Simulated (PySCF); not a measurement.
```xyz
6
charge 0, multiplicity 1
Al   -0.2916   -0.1029    0.5902
H     0.4538    0.5666   -1.3648
F     0.3104    1.2945    1.1925
F    -1.7878   -0.0863   -0.0714
H     0.8230   -0.0903   -1.2860
Br    0.7115   -2.0410    1.0389
```

Describe the molecule in this file.

Formula AlBrF2H2. Judged by distances it falls into 2 fragments: AlBrF2, H2. This geometry has Cs symmetry. Coordination: 1 Al trigonal planar.

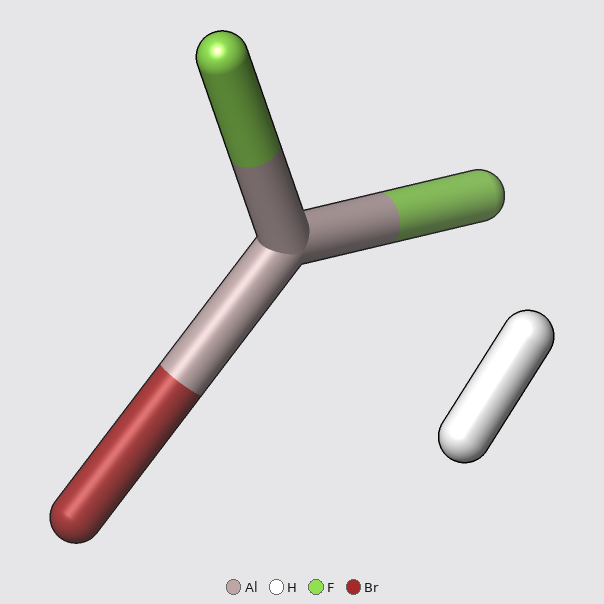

The picture comes from a calculation with PySCF.

Cost: the PBE-D4/def2-SVP run behind this (6 atoms in its input) needed 1.9 s of wall time on 4 threads of AMD EPYC 9R45. The host was shared with other jobs, which can slow a run.
